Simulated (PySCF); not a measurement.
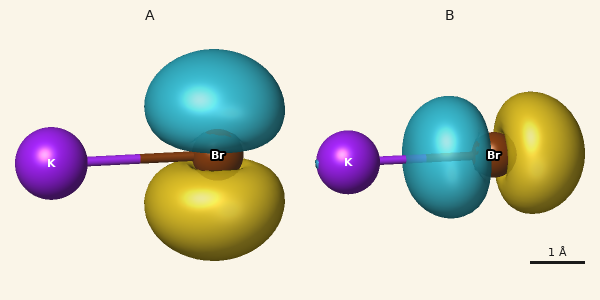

The picture shows: KBr. Two frontier orbitals, each drawn at the value that holds 80 % of its norm (yellow and cyan are the two phases), in no order; of a degenerate pair one member is drawn.

Level of theory: PBE0/pcseg-1, non-relativistic, at a bond length of 2.819 Å (PySCF).

**Label each orbital by symmetry, say whether it is occupied, and order them by energy.**

Orbital B: σ, occupied, −5.95 eV; mainly on Br (95 %).
Orbital A: π, occupied, −5.63 eV; almost wholly on Br.
